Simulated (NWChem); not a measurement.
# Energy and gradient calculation, with input and output: CH5FGaO (charge −1) (part 1 of 3)

System: CH5FGaO, charge −1, multiplicity 3, SMILES C[O][GaH2-][F].
Method: SCAN/def2-TZVPP, UKS (NWChem 7.3.0).

The run did not end well. The geometry is that of the parent species in another charge or spin state. The geometry comes from this level: GFN2-xTB.

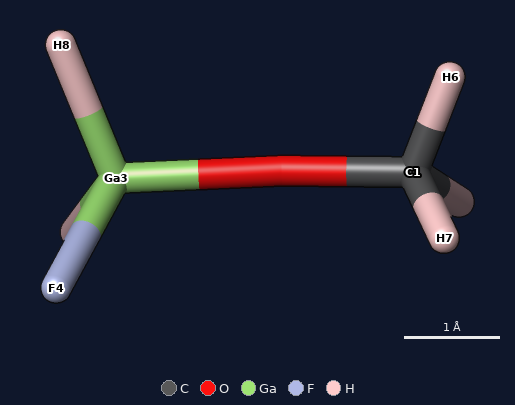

The structure (stick view, seen at a tilt; atoms are numbered from 1 in the order of the input). Sticks mark near contacts. Bond lengths as drawn: C–H 1.10 Å, C–O 1.38 Å, F–Ga 1.80 Å, Ga–H 1.56 Å and Ga–O 1.76 Å.

Input file
```
START m1
TITLE "CH5FGaO"
memory 2200 mb
charge -1
GEOMETRY units angstroms noautosym nocenter noautoz
  C     0.569410    1.470270    0.230170
  O     0.001960    0.238460   -0.015630
  Ga   -0.618350   -1.389690   -0.271190
  F     0.431020   -2.594870    0.566350
  H     0.845600    1.976540   -0.708560
  H    -0.129490    2.131100    0.767690
  H     1.480440    1.382940    0.841480
  H    -2.029000   -1.492620    0.382270
  H    -0.551590   -1.722120   -1.792570
END
BASIS spherical
  * library def2-TZVPP
END
BASIS "cd basis" spherical
  * library "ahlrichs coulomb fitting"
END
DFT
  xc scan
  mult 3
  grid medium
  maxiter 150
  mulliken
  print low
END
TASK dft gradient
```

Run on 1 thread of Intel Xeon (Sapphire Rapids), 16 GiB of memory available, shared host.

Launched with:
```bash
nwchem m1.nw > m1.out
```

What the program printed
```
Northwest Computational Chemistry Package (NWChem) 7.3.0
             --------------------------------------------------------

           Job information
           ---------------

    nwchem branch   = 7.3.0
    use scalapack   = T
    input           = m1.nw
    prefix          = m1.
    data base       = ./m1.db
    status          = startup
    nproc           =        1

           Memory information
           ------------------

    heap     =     72089596 doubles =      550.0 Mbytes
    stack    =     72089601 doubles =      550.0 Mbytes
    global   =    144179200 doubles =     1100.0 Mbytes (distinct from heap & stack)
    total    =    288358397 doubles =     2200.0 Mbytes
    verify   = yes
    hardfail = no

           Directory information
           ---------------------

  0 permanent = .
  0 scratch   = .

                                NWChem Input Module
                                -------------------

                                      CH5FGaO
                                      -------

 Scaling coordinates for geometry "geometry" by  1.889725989
 (inverse scale =  0.529177249)

                             Geometry "geometry" -> ""
                             -------------------------

 Output coordinates in angstroms (scale by  1.889725989 to convert to a.u.)

  No.       Tag          Charge          X              Y              Z
 ---- ---------------- ---------- -------------- -------------- --------------
    1 C                    6.0000     0.56941000     1.47027000     0.23017000
    2 O                    8.0000     0.00196000     0.23846000    -0.01563000
    3 Ga                  31.0000    -0.61835000    -1.38969000    -0.27119000
    4 F                    9.0000     0.43102000    -2.59487000     0.56635000
    5 H                    1.0000     0.84560000     1.97654000    -0.70856000
    6 H                    1.0000    -0.12949000     2.13110000     0.76769000
    7 H                    1.0000     1.48044000     1.38294000     0.84148000
    8 H                    1.0000    -2.02900000    -1.49262000     0.38227000
    9 H                    1.0000    -0.55159000    -1.72212000    -1.79257000

      Atomic Mass
      -----------

      C                 12.000000
      O                 15.994910
      Ga                68.925700
      F                 18.998400
      H                  1.007825

 Effective nuclear repulsion energy (a.u.)     288.6762146683

            Nuclear Dipole moment (a.u.)
            ----------------------------
        X                 Y               Z
 ---------------- ---------------- ----------------
   -23.1332129700  -100.9663210219    -4.8442180854

            XYZ format geometry
            -------------------
     9
 geometry
 C                     0.56941000     1.47027000     0.23017000
 O                     0.00196000     0.23846000    -0.01563000
 Ga                   -0.61835000    -1.38969000    -0.27119000
 F                     0.43102000    -2.59487000     0.56635000
 H                     0.84560000     1.97654000    -0.70856000
 H                    -0.12949000     2.13110000     0.76769000
 H                     1.48044000     1.38294000     0.84148000
 H                    -2.02900000    -1.49262000     0.38227000
 H                    -0.55159000    -1.72212000    -1.79257000

 ==============================================================================
                                internuclear distances
 ------------------------------------------------------------------------------
       center one      |      center two      | atomic units |  angstroms
 ------------------------------------------------------------------------------
    2 O                |   1 C                |     2.60465  |     1.37832
    3 Ga               |   2 O                |     3.32773  |     1.76096
    4 F                |   3 Ga               |     3.40943  |     1.80419
    5 H                |   1 C                |     2.08196  |     1.10173
    6 H                |   1 C                |     2.08220  |     1.10186
    7 H                |   1 C                |     2.07982  |     1.10059
    8 H                |   3 Ga               |     2.94430  |     1.55806
    9 H                |   3 Ga               |     2.94553  |     1.55871
 ------------------------------------------------------------------------------
                         number of included internuclear distances:          8
 ==============================================================================

 ==============================================================================
                                 internuclear angles
 ------------------------------------------------------------------------------
        center 1       |       center 2       |       center 3       |  degrees
 ------------------------------------------------------------------------------
    2 O                |   1 C                |   5 H                |   111.22
    2 O                |   1 C                |   6 H                |   111.21
    2 O                |   1 C                |   7 H                |   111.65
    5 H                |   1 C                |   6 H                |   107.40
    5 H                |   1 C                |   7 H                |   107.59
    6 H                |   1 C                |   7 H                |   107.56
    1 C                |   2 O                |   3 Ga               |   175.72
    2 O                |   3 Ga               |   4 F                |   110.20
    2 O                |   3 Ga               |   8 H                |   108.61
    2 O                |   3 Ga               |   9 H                |   108.89
    4 F                |   3 Ga               |   8 H                |   106.72
    4 F                |   3 Ga               |   9 H                |   106.60
    8 H                |   3 Ga               |   9 H                |   115.73
 ------------------------------------------------------------------------------
                            number of included internuclear angles:         13
 ==============================================================================

 Summary of "ao basis" -> "" (spherical)
 ------------------------------------------------------------------------------
       Tag                 Description            Shells   Functions and Types
 ---------------- ------------------------------  ------  ---------------------
 *                         def2-TZVPP                 on all atoms

 Summary of "cd basis" -> "" (spherical)
 ------------------------------------------------------------------------------
       Tag                 Description            Shells   Functions and Types
 ---------------- ------------------------------  ------  ---------------------
 *                  ahlrichs coulomb fitting          on all atoms

                                 NWChem DFT Module
                                 -----------------

                                      CH5FGaO

                      Basis "ao basis" -> "ao basis" (spherical)
                      -----
  [basis functions not shown]

 Summary of "ao basis" -> "ao basis" (spherical)
 ------------------------------------------------------------------------------
       Tag                 Description            Shells   Functions and Types
 ---------------- ------------------------------  ------  ---------------------
 C                         def2-TZVPP               11       31   5s3p2d1f
 O                         def2-TZVPP               11       31   5s3p2d1f
 Ga                        def2-TZVPP               16       48   6s5p4d1f
 F                         def2-TZVPP               11       31   5s3p2d1f
 H                         def2-TZVPP                6       14   3s2p1d

                      Basis "cd basis" -> "cd basis" (spherical)
                      -----
  [basis functions not shown]

 Summary of "cd basis" -> "cd basis" (spherical)
 ------------------------------------------------------------------------------
       Tag                 Description            Shells   Functions and Types
 ---------------- ------------------------------  ------  ---------------------
 C                  ahlrichs coulomb fitting        14       38   7s3p3d1f
 O                  ahlrichs coulomb fitting        14       38   7s3p3d1f
 Ga                 ahlrichs coulomb fitting        13       35   6s4p2d1f
 F                  ahlrichs coulomb fitting        15       43   7s3p4d1f
 H                  ahlrichs coulomb fitting         6       14   3s2p1d

  Caching 1-el integrals
   Time after variat. SCF:      3.2

     ---------------------------------------------
      Total Density - Mulliken Population Analysis
     ---------------------------------------------

    Atom       Charge   Shell Charges
 -----------   ------   -------------------------------------------------------
    1 C    6     4.40   0.85  1.12  0.55  0.64 -1.55  1.07  1.26  0.32  0.02  0.10  0.01
    2 O    8     8.51   0.79  1.18  0.56  0.95  0.30  1.82  2.06  0.83  0.00  0.02  0.00
    3 Ga  31    29.94   2.00  2.00  1.10  0.87  0.46  0.43  5.97  4.25  1.74  0.48  0.59  8.26  1.76 -0.12  0.12  0.04
    4 F    9     9.75   0.77  1.20  0.59  1.02  0.35  2.30  2.35  1.16  0.00  0.00  0.00
    5 H    1     1.71   0.25  0.45  0.99  0.01  0.00  0.00
    6 H    1     1.71   0.25  0.45  0.99  0.01  0.00  0.00
    7 H    1     1.69   0.26  0.46  0.96  0.01  0.00  0.00
    8 H    1     1.15   0.19  0.48  0.47  0.00  0.01  0.00
    9 H    1     1.15   0.19  0.47  0.47  0.00  0.01  0.00

     --------------------------------------------
      Spin Density - Mulliken Population Analysis
     --------------------------------------------

    Atom       Charge   Shell Charges
 -----------   ------   -------------------------------------------------------
    1 C    6    -1.58   0.00 -0.00  0.04  0.02 -1.65  0.02  0.01 -0.03  0.00  0.01  0.00
    2 O    8     0.25   0.00 -0.00  0.00  0.00  0.01  0.10  0.10  0.04  0.00  0.00 -0.00
    3 Ga  31     0.41   0.00  0.00  0.00  0.00  0.00  0.04  0.00  0.00 -0.00  0.05  0.29  0.05 -0.01  0.01 -0.02  0.00
    4 F    9     0.01   0.00 -0.00  0.00 -0.00 -0.00  0.01  0.00 -0.00  0.00  0.00  0.00
    5 H    1     0.79   0.01  0.01  0.79  0.00 -0.02  0.00
    6 H    1     0.79   0.01  0.01  0.79  0.00 -0.02  0.00
    7 H    1     0.73   0.00  0.00  0.74  0.00 -0.02  0.00
    8 H    1     0.30   0.05  0.10  0.15  0.00  0.00 -0.00
    9 H    1     0.30   0.05  0.10  0.15  0.00  0.00 -0.00
   Time prior to 1st pass:      4.2

           Memory utilization after 1st SCF pass:
           Heap Space remaining (MW):       37.23            37233548
          Stack Space remaining (MW):       67.20            67200180

   convergence    iter        energy       DeltaE   RMS-Dens  Diis-err    time
 ---------------- ----- ----------------- --------- --------- ---------  ------
 d= 0,ls=0.0,diis     1  -2140.5941772394 -2.43D+03  1.72D-01  2.89D+00     8.3
                                                     7.22D-03  2.88D+00
 d= 0,ls=0.5,diis     2  -2139.7508971031  8.43D-01  8.63D-03  5.34D+00    12.3
                                                     3.30D-03  5.21D+00
 d= 0,ls=0.5,diis     3  -2140.8392349320 -1.09D+00  7.94D-03  3.15D-01    16.0
                                                     1.29D-03  2.88D-01
 d= 0,ls=0.5,diis     4  -2141.0020238589 -1.63D-01  4.31D-03  2.38D-02    19.8
                                                     5.18D-04  2.30D-02
 d= 0,ls=0.5,diis     5  -2141.0387853344 -3.68D-02  3.08D-03  7.24D-03    23.5
                                                     3.13D-04  8.54D-03
  Resetting Diis
 d= 0,ls=0.5,diis     6  -2141.0538800049 -1.51D-02  2.74D-03  3.33D-03    27.5
                                                     2.26D-04  3.24D-03
 d= 0,ls=0.5,diis     7  -2141.0619390011 -8.06D-03  2.80D-03  2.15D-03    31.4
                                                     1.88D-04  1.85D-03
 d= 0,ls=0.5,diis     8  -2141.0678944468 -5.96D-03  2.45D-03  1.82D-03    35.2
                                                     1.43D-04  9.89D-04
 d= 0,ls=0.5,diis     9  -2141.0716188651 -3.72D-03  2.22D-03  1.26D-03    39.0
                                                     1.22D-04  5.73D-04
 d= 0,ls=0.5,diis    10  -2141.0740713242 -2.45D-03  2.04D-03  9.83D-04    42.9
                                                     9.75D-05  4.47D-04
 d= 0,ls=0.5,diis    11  -2141.0757330379 -1.66D-03  1.73D-03  1.12D-03    46.8
                                                     6.09D-05  6.32D-04
 d= 0,ls=0.5,diis    12  -2141.0771268545 -1.39D-03  1.81D-03  1.10D-03    50.5
                                                     5.75D-05  6.43D-04
 d= 0,ls=0.5,diis    13  -2141.0783556867 -1.23D-03  1.60D-03  1.10D-03    54.4
                                                     3.95D-05  6.40D-04
 d= 0,ls=0.5,diis    14  -2141.0794808353 -1.13D-03  1.73D-03  9.20D-04    58.5
                                                     4.38D-05  4.95D-04
 d= 0,ls=0.5,diis    15  -2141.0804981361 -1.02D-03  1.52D-03  8.44D-04    62.2
                                                     3.05D-05  4.42D-04
 d= 0,ls=0.5,diis    16  -2141.0813952890 -8.97D-04  1.56D-03  7.46D-04    66.0
                                                     3.29D-05  3.81D-04
 d= 0,ls=0.5,diis    17  -2141.0822243220 -8.29D-04  1.56D-03  6.97D-04    70.7
                                                     3.49D-05  3.67D-04
 d= 0,ls=0.5,diis    18  -2141.0830903474 -8.66D-04  1.48D-03  5.25D-04    74.5
                                                     2.84D-05  2.31D-04
 d= 0,ls=0.5,diis    19  -2141.0838736947 -7.83D-04  1.38D-03  4.00D-04    78.2
                                                     2.08D-05  1.35D-04
 d= 0,ls=0.5,diis    20  -2141.0845295786 -6.56D-04  1.31D-03  3.62D-04    81.9
                                                     1.78D-05  1.18D-04
 d= 0,ls=0.5,diis    21  -2141.0851255944 -5.96D-04  1.28D-03  3.37D-04    85.9
                                                     1.62D-05  1.07D-04
 d= 0,ls=0.5,diis    22  -2141.0856892157 -5.64D-04  1.30D-03  3.01D-04    89.8
                                                     1.76D-05  8.35D-05
 d= 0,ls=0.5,diis    23  -2141.0862323403 -5.43D-04  1.33D-03  2.76D-04    94.3
                                                     1.81D-05  6.19D-05
 d= 0,ls=0.5,diis    24  -2141.0867619939 -5.30D-04  1.27D-03  2.46D-04    98.3
                                                     1.40D-05  3.42D-05
 d= 0,ls=0.5,diis    25  -2141.0872517182 -4.90D-04  1.27D-03  2.32D-04   102.6
                                                     1.32D-05  2.10D-05
 d= 0,ls=0.5,diis    26  -2141.0877194168 -4.68D-04  1.26D-03  2.25D-04   107.5
                                                     1.21D-05  1.19D-05
 d= 0,ls=0.5,diis    27  -2141.0881632414 -4.44D-04  1.27D-03  2.26D-04   111.6
                                                     1.16D-05  7.71D-06
 d= 0,ls=0.5,diis    28  -2141.0885996138 -4.36D-04  1.28D-03  2.30D-04   115.9
                                                     1.09D-05  6.64D-06
 d= 0,ls=0.5,diis    29  -2141.0890199737 -4.20D-04  1.28D-03  2.40D-04   120.0
                                                     9.67D-06  8.43D-06
 d= 0,ls=0.5,diis    30  -2141.0894279545 -4.08D-04  1.27D-03  2.52D-04   124.1
                                                     8.52D-06  1.26D-05
 d= 0,ls=0.5,diis    31  -2141.0898144127 -3.86D-04  1.21D-03  2.71D-04   128.7
                                                     8.33D-06  2.09D-05
 d= 0,ls=0.5,diis    32  -2141.0901707676 -3.56D-04  1.20D-03  2.98D-04   133.3
                                                     7.22D-06  3.50D-05
 d= 0,ls=0.5,diis    33  -2141.0905168887 -3.46D-04  1.15D-03  3.20D-04   139.1
                                                     6.53D-06  4.70D-05
 d= 0,ls=0.5,diis    34  -2141.0908496608 -3.33D-04  9.33D-04  3.45D-04   145.2
                                                     6.02D-06  5.96D-05
 d= 0,ls=0.5,diis    35  -2141.0911610569 -3.11D-04  9.60D-04  3.76D-04   151.3
                                                     4.66D-06  7.28D-05
 d= 0,ls=0.5,diis    36  -2141.0914502400 -2.89D-04  1.16D-03  4.06D-04   155.9
                                                     4.96D-06  8.82D-05
 d= 0,ls=0.5,diis    37  -2141.0917531411 -3.03D-04  1.02D-03  4.21D-04   159.9
                                                     8.33D-06  1.02D-04
 d= 0,ls=0.5,diis    38  -2141.0920686460 -3.16D-04  1.16D-03  4.14D-04   164.3
```

Run time: the NWChem run behind this (9 atoms in its input) lasted 10 min of wall time on one thread of Intel Xeon Platinum 8488C (Sapphire Rapids). The machine was shared with other jobs.
